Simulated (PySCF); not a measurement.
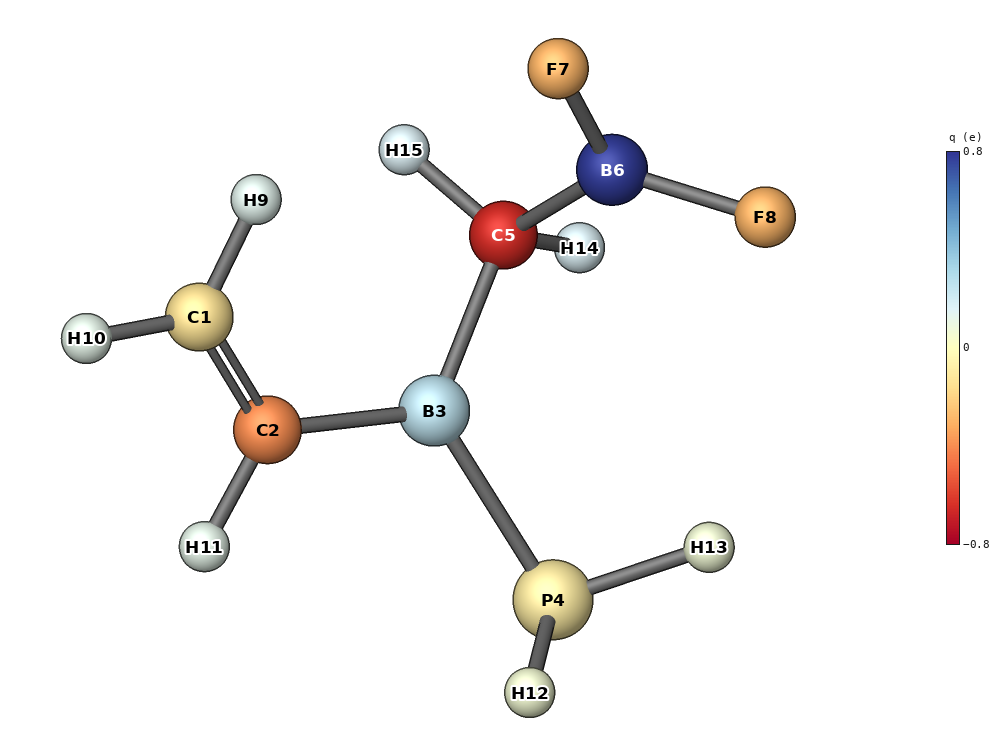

Atoms are coloured by their Mulliken charges. The computed structure is the end point of a GFN2-xTB optimisation. No frequency run is at hand to confirm it as a minimum. Properties computed with PBE0/pcSseg-1, gas phase (PySCF 2.14.0).

List the Mulliken charges.

```
atom  value (e)
  C1      −0.14
  C2      −0.40
  B3       0.26
  P4      −0.09
  C5      −0.65
  B6       0.78
  F7      −0.29
  F8      −0.29
  H9       0.13
 H10       0.12
 H11       0.12
 H12       0.06
 H13       0.06
 H14       0.17
 H15       0.16
```

Mulliken values depend strongly on the basis set and can even reverse the polarity of a bond. The geometry is semi-empirical. Around B, P such bond lengths and angles can be off by a tenth of an ångström or more and by several degrees, and values that hang on the shape move with them.

The PBE0/pcSseg-1 NMR shielding run behind this (15 atoms in its input) took 57 s on one thread of Intel Xeon at 2.5 GHz, with a peak memory of 0.81 GiB. The host was shared with other jobs.
